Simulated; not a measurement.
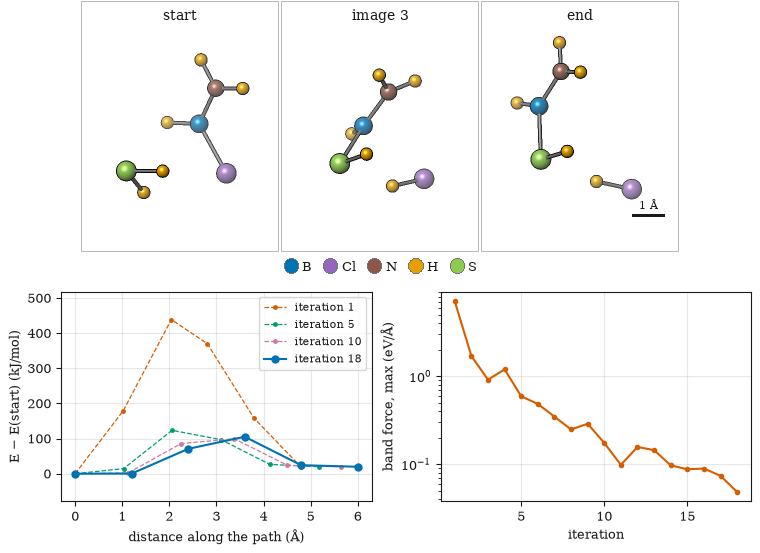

A nudged-elastic-band calculation for BNH5SCl, made up at the start of BNH3Cl and H₂S. Images are numbered from 0 (start) to 5 (end). The plot follows the band through its iterations. A ball-and-stick model, seen from a free direction.

Level of theory: RKS PBE0-D4/6-31G*. Set-up: 4 movable images; no climbing image; force threshold 0.05 eV/Å; iteration limit 60; starting path through a guess of the saddle point.

### How did the profile develop, and is the result final?

The run is converged, with reservations. The band converged in 18 iterations. The largest component of the band force went from 7.1 to 0.048 eV/Å. No image climbed, so unless symmetry puts the highest image on the saddle point, the true maximum along this path can be higher. The first iteration put the highest image at 438.9 kJ/mol. Forward barrier 105.2 kJ/mol, backward barrier 85.4 kJ/mol, with image 3 at the top; the reaction energy is +19.8 kJ/mol.

Limits of the set-up: the start holds two separate molecules, 3.0 Å apart at their closest, whose relative position is a soft coordinate.

Run time: the PBE0-D4/6-31G* path search behind this (9 atoms in its input) took 1.9 min of wall time on one thread of AMD EPYC 9R45 (Zen 5), with a peak memory of 0.17 GiB. The host was shared with other jobs. The program was a development build.
